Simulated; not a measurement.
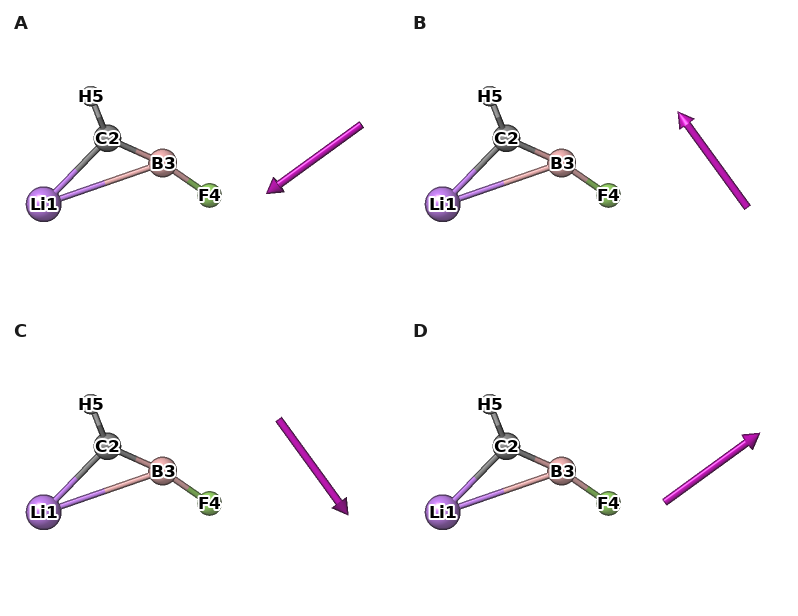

The same molecule four times, each with an arrow. Computed geometry: PBE-D4/def2-SVP optimisation. No frequency run is at hand to confirm it as a minimum. Method: RKS PBE-D4/def2-SVP.

> Which arrow points along the dipole moment, from the negative to the positive end?

A. The dipole moment is 5.70 D; it points from the side of F4 to the side of Li1 (the outermost atoms at the two ends).

Run time: the run behind this (5 atoms in its input) took 38 s (wall time) on 2 threads of Arm Neoverse V1. The host was shared, and the program was a development build.
